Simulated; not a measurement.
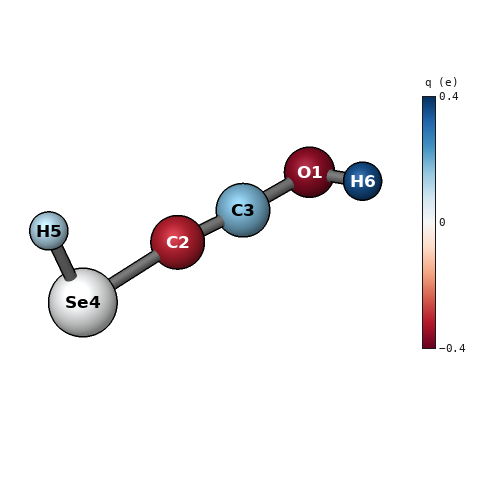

Atoms are coloured by their Mulliken charges. The computed structure is the end point of a PBE0-D4/def2-TZVP optimisation. No frequency run is at hand to confirm it as a minimum. Method: RKS PBE0-D4/def2-TZVP.

> Which atom carries the highest charge (most positive or least negative)?

H6 (0.36 e).

> And the lowest?

O1 (−0.36 e).

List the Mulliken charges.

```json
{"atom": "O1", "value (e)": "−0.36"}
{"atom": "C2", "value (e)": "−0.31"}
{"atom": "C3", "value (e)": "0.18"}
{"atom": "Se4", "value (e)": "0.01"}
{"atom": "H5", "value (e)": "0.12"}
{"atom": "H6", "value (e)": "0.36"}
```

Mulliken values depend strongly on the basis set and can even reverse the polarity of a bond.

Run time: the PBE0-D4/def2-TZVP run behind this (6 atoms in its input) needed 10 s (wall time) on 2 threads of AMD EPYC 9R45. The host was shared, and the program was a development build.
